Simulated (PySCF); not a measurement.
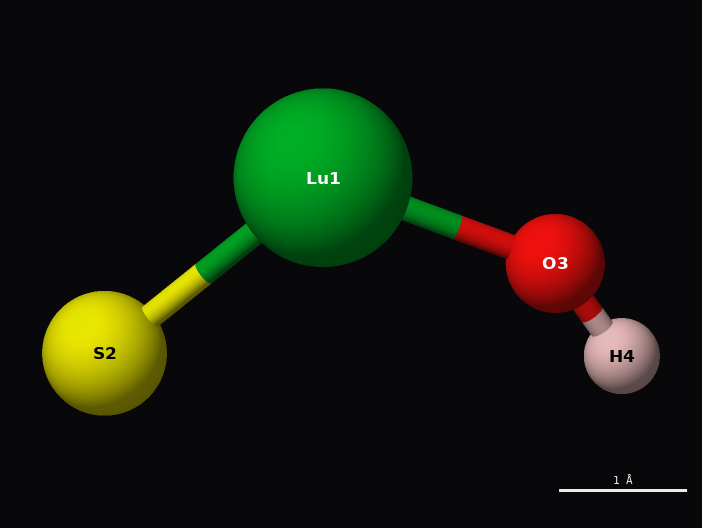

Atoms carry their numbers in the input. The species is neutral and a spin singlet. The computed structure is the end point of a PBE0/lcecp-1/def2-TZVP with core potentials optimisation.

### How are the neighbours of atom 1 arranged?

Lu1 has 2 neighbours (S2 at 2.30, O3 at 1.98 Å); the arrangement is bent.

### How are the neighbours of atom 3 arranged?

O3 has 2 neighbours (Lu1 at 1.98, H4 at 0.96 Å); the arrangement is bent.

The search tried a few shapes and spins; others may lie lower.

Cost: the run behind this (4 atoms in its input) took 2.7 min of wall time on 2 threads (processor not recorded).
